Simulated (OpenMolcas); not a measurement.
# BH2ClO (SMILES OBCl), step by step, part 2 of 3

OpenMolcas 26.06. Earlier steps stand in the parts before.

**5. An energy scan at SC-NEVPT2(2,2)/ANO-R1 (sfX2C, pt2 variant SC-NEVPT2) (run 4)**

The input, step4.input:

```
>>> COPY $CurrDir/step2.RasOrb $Project.RasOrb
>>> ForEach K in (1, 2, 3, 4, 5, 6, 7, 8, 9)

&GATEWAY
 Coord=$CurrDir/point$K.xyz
 Basis=ANO-R1
 Group=NoSym

&SEWARD

&RASSCF
 FileOrb=$Project.RasOrb
 Spin=1
 Nactel=2 0 0
 Inactive=15
 Ras2=2
 OrbListing=Nothing
 OrbAppear=Compact

&CASPT2
 SC-NEVPT2
 Frozen=7
>>> EndDo
```

Run with:

```
$ export MOLCAS_MEM=1860
$ pymolcas step4.input > step4.log
```

Output:

```text
--- Start Module: gateway ---

                                              &GATEWAY

                       available to each process: 1.9 GB of memory, 1 thread

++    Symmetry information:
      ---------------------

                    Character Table for C1

                             E
                    a        1  x, y, xy, Rz, z, xz, Ry, yz, Rx, I
--

++    Basis set information:
      ----------------------

      Basis set label: O.ANO-R...3S2P1D.

      Electronic valence basis set:
      ------------------
      Associated Effective Charge   8.000000 au
      Associated Actual Charge      8.000000 au
      Nuclear Model: Finite nucleus - Gaussian distribution
        Gaussian exponent, Xi/bohr**(-2):  5.86314E+08

      Shell  nPrim  nBasis  Cartesian Spherical Contaminant
         s      13       3        X
         p       8       2        X
         d       4       1                 X

      Basis set label: B.ANO-R...3S2P1D.

      Electronic valence basis set:
      ------------------
      Associated Effective Charge   5.000000 au
      Associated Actual Charge      5.000000 au
      Nuclear Model: Finite nucleus - Gaussian distribution
        Gaussian exponent, Xi/bohr**(-2):  7.11787E+08

      Shell  nPrim  nBasis  Cartesian Spherical Contaminant
         s      12       3        X
         p       7       2        X
         d       3       1                 X

      Basis set label: CL.ANO-R...4S3P1D.

      Electronic valence basis set:
      ------------------
      Associated Effective Charge  17.000000 au
      Associated Actual Charge     17.000000 au
      Nuclear Model: Finite nucleus - Gaussian distribution
        Gaussian exponent, Xi/bohr**(-2):  3.84638E+08

      Shell  nPrim  nBasis  Cartesian Spherical Contaminant
         s      17       4        X
         p      11       3        X
         d       7       1                 X

      Basis set label: H.ANO-R...2S1P.

      Electronic valence basis set:
      ------------------
      Associated Effective Charge   1.000000 au
      Associated Actual Charge      1.000000 au
      Nuclear Model: Finite nucleus - Gaussian distribution
        Gaussian exponent, Xi/bohr**(-2):  2.12482E+09

      Shell  nPrim  nBasis  Cartesian Spherical Contaminant
         s       7       2        X
         p       4       1        X
--

++    Molecular structure info:
      -------------------------

                    ************************************************
                    **** Cartesian Coordinates / bohr, angstrom ****
                    ************************************************

     Center  Label                x              y              z                     x              y              z
        1      O1              -1.554186      -0.861109      -0.105995             -0.822440      -0.455679      -0.056090
        2      B2               0.793420       0.048606       0.160079              0.419860       0.025721       0.084710
        3      CL3              1.490238       2.827030      -0.747009              0.788600       1.496000      -0.395300
        4      H4              -2.715234       0.310144      -0.874735             -1.436840       0.164121      -0.462890
        5      H5               2.388916      -1.232440       1.087367              1.264160      -0.652179       0.575410

                    ***************************************
                    *    InterNuclear Distances / bohr    *
                    ***************************************

               1 O1            2 B2            3 CL3           4 H4            5 H5
    1 O1       0.000000
    2 B2       2.531725        0.000000
    3 CL3      4.825120        3.004664        0.000000
    4 H4       1.819567        3.667410        4.902757        0.000000
    5 H5       4.136431        2.246452        4.544431        5.681704        0.000000

                    *******************************************
                    *    InterNuclear Distances / angstrom    *
                    *******************************************

               1 O1            2 B2            3 CL3           4 H4            5 H5
    1 O1       0.000000
    2 B2       1.339731        0.000000
    3 CL3      2.553344        1.590000        0.000000
    4 H4       0.962874        1.940710        2.594427        0.000000
    5 H5       2.188905        1.188771        2.404809        3.006628        0.000000

                    **************************************
                    *    Valence Bond Angles / degree    *
                    **************************************
                          Atom centers                 Phi
                      2 B2       1 O1       4 H4       113.88
                      1 O1       2 B2       5 H5       119.81

           ***************************************************************
           *              Valence Dihedral Angles / degree               *
           ***************************************************************
                    Atom centers                       Phi1     Phi2     Theta
           4 H4       1 O1       2 B2       5 H5        113.88   119.81  -180.00
--

            Nuclear Potential Energy             89.57873899 au

--- Stop Module: gateway /rc=_RC_ALL_IS_WELL_ ---

--- Start Module: seward ---

                                              &SEWARD

                       available to each process: 1.9 GB of memory, 1 thread

[... 114 lines left out ...]
                                         RASSCF iterations: Energy and convergence statistics
[... 22 lines left out ...]
      conf/sym  11     Coeff  Weight
[... 24 lines left out ...]
      Final state energy(ies):
[... 87 lines left out ...]
      Spin density orbitals for root   1 are written to the SPDORB.1 file
[... 93 lines left out ...]
      Reference energy:        -561.8145906410
[... 16 lines left out ...]
      Total energy:            -562.2260766279
[... 283 lines left out ...]
      Convergence after 14 iterations
[... 16 lines left out ...]
      Natural orbitals and occupation numbers for root  1
[... 23 lines left out ...]
::    RASSCF root number  1 Total energy:   -561.83830599
[... 95 lines left out ...]
 ###    WARNING: User changed nr of frozen orbitals.                         ###
[... 84 lines left out ...]
      Total energy:            -562.2467265818
[... 15 lines left out ...]
      Reference weight:           0.87962
[... 289 lines left out ...]
      Note: transformation to natural orbitals
[... 12 lines left out ...]
      *                                                    Final results                                                     *
[... 20 lines left out ...]
      Von Neumann Entropy (Root   1) =  0.08981
[... 140 lines left out ...]
      Imaginary shift                            0.00
[... 40 lines left out ...]
      Reference weight:           0.88005
[... 27 lines left out ...]
::    SC-NEVPT2 Root  1     Total energy:   -562.23657118
[... 278 lines left out ...]
      printout of CI-coefficients larger than  0.05 for root  1
[... 12 lines left out ...]
++    Final optimization conditions:
[... 46 lines left out ...]
      Dipole Moment (debye):
[... 129 lines left out ...]
 Compute H0 matrices for state    1
[... 29 lines left out ...]
  FINAL SC-NEVPT2 RESULT:
[... 209 lines left out ...]
      Nuclear repulsion energy =   69.75753629
[... 90 lines left out ...]
      energy=    -561.757900
[... 15 lines left out ...]
      RASSCF energy for state  1                   -561.75789980
[... 96 lines left out ...]
      Natural orbitals for root   1 are written to the RASORB.1 file
[... 92 lines left out ...]
  FINAL PC-NEVPT2 RESULT:
[... 15 lines left out ...]
      Reference energy:        -561.7578997998
[... 276 lines left out ...]
                                         RASSCF iterations: Energy and convergence statistics
[... 22 lines left out ...]
      conf/sym  11     Coeff  Weight
[... 24 lines left out ...]
      Final state energy(ies):
[... 87 lines left out ...]
      Spin density orbitals for root   1 are written to the SPDORB.1 file
[... 93 lines left out ...]
      Reference energy:        -561.7130653363
[... 16 lines left out ...]
      Total energy:            -562.1047624063
[... 283 lines left out ...]
      Convergence after 17 iterations
[... 16 lines left out ...]
      Natural orbitals and occupation numbers for root  1
[... 23 lines left out ...]
::    RASSCF root number  1 Total energy:   -561.68340105
[... 96 lines left out ...]
 ###    WARNING: User changed nr of frozen orbitals.                         ###
[... 84 lines left out ...]
      Total energy:            -562.0684301977
[... 15 lines left out ...]
      Reference weight:           0.88452
[... 289 lines left out ...]
      Note: transformation to natural orbitals
[... 12 lines left out ...]
      *                                                    Final results                                                     *
[... 20 lines left out ...]
      Von Neumann Entropy (Root   1) =  0.96675
[... 141 lines left out ...]
      Imaginary shift                            0.00
[... 40 lines left out ...]
      Reference weight:           0.88684
[... 27 lines left out ...]
::    SC-NEVPT2 Root  1     Total energy:   -562.05215273
[... 278 lines left out ...]
      printout of CI-coefficients larger than  0.05 for root  1
[... 12 lines left out ...]
++    Final optimization conditions:
[... 46 lines left out ...]
      Dipole Moment (debye):
[... 11 lines left out ...]
      LoProp population analysis for root number:  1
      -----------------------------------------------

++    LoProp analysis:
      ----------------

++    Static properties:
      ------------------

      LoProp Charges per center

                   O1       B2       CL3      H4       H5
      Nuclear      8.0000   5.0000  17.0000   1.0000   1.0000
      Electronic  -8.5295  -5.0321 -17.0007  -0.5547  -0.8830

      Total       -0.5295  -0.0321  -0.0007   0.4453   0.1170
--

      Natural Bond Order analysis for root number:  1

++    Natural Bond Order analysis
      ---------------------------
      Based on LoProp computed density
      -------------------------------------------------------------------------------------
      Atom A       Atom B       Bond Order
        B2           H5             0.799
      -------------------------------------------------------------------------------------
      NBO located      1.599 electrons involved in    1 bonds.
      NBO located      0.999 non-bonded electrons on atom O1
      NBO located      0.988 non-bonded electrons on atom B2
      NBO located      1.008 non-bonded electrons on atom CL3
      NBO located      1.001 non-bonded electrons on atom CL3
      NBO located      1.000 non-bonded electrons on atom CL3
      NBO located      1.000 non-bonded electrons on atom CL3
      NBO located      1.000 non-bonded electrons on atom CL3
      NBO located      1.000 non-bonded electrons on atom CL3
      NBO located      1.000 non-bonded electrons on atom CL3
      The remaining    6.592 electrons are to be considered as diffuse
--

--

      Average orbitals are written to the RASORB file
      Natural orbitals for root   1 are written to the RASORB.1 file
      Spin density orbitals for root   1 are written to the SPDORB.1 file

--- Stop Module: rasscf /rc=_RC_ALL_IS_WELL_ ---
--- Module rasscf spent 2 seconds ---

--- Start Module: caspt2 ---

                                              &CASPT2

                       available to each process: 1.9 GB of memory, 1 thread

 ###############################################################################
 ###    WARNING: User changed nr of frozen orbitals.                         ###
 ###############################################################################

++    Wave function specifications:
      -----------------------------

      Number of closed shell electrons          16
      Number of electrons in active shells       2
      Max number of holes in RAS1 space          0
      Max number of electrons in RAS3 space      0
      Number of inactive orbitals                8
      Number of active orbitals                  2
      Number of secondary orbitals              39
      Spin quantum number                      0.0
      State symmetry                             1
      Number of CSFs                             3
      Number of CASSCF root(s) available         1
      NEVPT2 state passed to geometry opt.       1
      A file JOBMIX will be created
      This is a CASSCF or RASSCF reference function
--

++    Orbital specifications:
      -----------------------

      Symmetry species                           1
                                                 a
      Frozen orbitals                            7
      Inactive orbitals                          8
      Active orbitals                            2
      Secondary orbitals                        39
      Deleted orbitals                           0
      Number of basis functions                 56
--

++    NEVPT2 specifications:
      ----------------------

      Type of calculation                        SS-NEVPT2
      Internal contraction for energies          partially and strongly contracted
                                                 (PC-NEVPT2 and SC-NEVPT2)
      Denominator threshold for SC-NEVPT2        1.00E-09
      Fock operator                              state-specific
      0th-order Hamiltonian                      DYALL
      IPEA shift                                 0.00
      Real shift                                 0.00
      Imaginary shift                            0.00
      The input orbitals will be transformed to quasi-canonical
--

--------------------------------------------------------------------------------
 Estimated memory requirements:
  POLY3 :                   250070
  RHS:                      282882
  SIGMA :                   306160
  PRPCTL:                        0
 Available workspace:    232489168

++ NEVPT2 computation for group   1

********************************************************************************
 Multi-State initialization phase begins for group   1
--------------------------------------------------------------------------------
********************************************************************************
 Compute H0 matrices for state    1
--------------------------------------------------------------------------------
--------------------------------------------------------------------------------
 H0 matrices have been computed.

********************************************************************************
  NEVPT2 EQUATION SOLUTION
--------------------------------------------------------------------------------

  Total nr of NEVPT2 parameters:
   Before reduction:       84245
   After  reduction:       80314

 Variance of |WF0>:       1.3493728891
-----------------------------------------------------------------------------------------------------------------------------

  FINAL PC-NEVPT2 RESULT:

      Reference energy:        -561.6698679656
      E2 (Non-variational):      -0.3789208749
      E2 (Variational):          -0.3789208749
      Total energy:            -562.0487888405
      Residual norm:              0.0000000000
      Reference weight:           0.88740

      Contributions to the PC-NEVPT2 correlation energy
      Active & Virtual Only:         -0.0000121423
      One Inactive Excited:          -0.0569728771
      Two Inactive Excited:          -0.3219358555

  FINAL SC-NEVPT2 RESULT:

      Reference energy:        -561.6698679656
      E2 (Non-variational):      -0.3789177463
      E2 (Variational):          -0.3789177463
      Total energy:            -562.0487857119
      Residual norm:              0.0000000000
      Reference weight:           0.88741

      Contributions to the SC-NEVPT2 correlation energy
      Active & Virtual only:         -0.0000121517
      One Inactive Excited:          -0.0569700032
      Two Inactive Excited:          -0.3219355914

   (Skip denominator check etc. with SC-NEVPT2 wavefunction)

   (Skipping property calculation,
    use PROP keyword to activate)
--

  Total SC-NEVPT2 energies:
::    SC-NEVPT2 Root  1     Total energy:   -562.04878571

  A NEW JOBIPH FILE NAMED 'JOBMIX' IS PREPARED.
********************************************************************************
--- Stop Module: caspt2 /rc=_RC_ALL_IS_WELL_ ---

>>> END FOREACH

.##################.
.# Happy landing! #.
.##################.

    Timing: Wall=70.64 User=62.17 System=8.12
```

It took 71 s on 1 thread of Intel Xeon Platinum 8259CL at 2.50GHz (Skylake/Cascade Lake), shared host; peak memory 0.4 GiB.

The scan, from its lowest point:

| Cl3–B2 (Å) | energy (kJ/mol) |
| --- | --- |
| 1.590 | 54.1 |
| 1.766 | 0.0 |
| 1.943 | 26.5 |
| 2.208 | 114.4 |
| 2.561 | 242.9 |
| 3.003 | 372.6 |
| 3.532 | 468.3 |
| 4.239 | 510.7 |
| 5.299 | 519.6 |

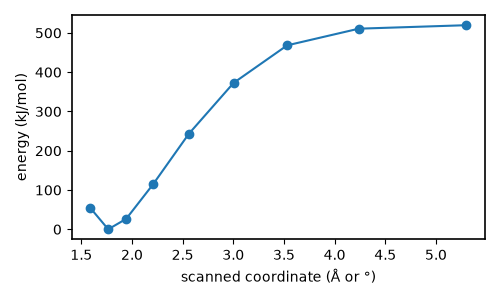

Energy along the scan.

(Part 2 of 3 ends here.)
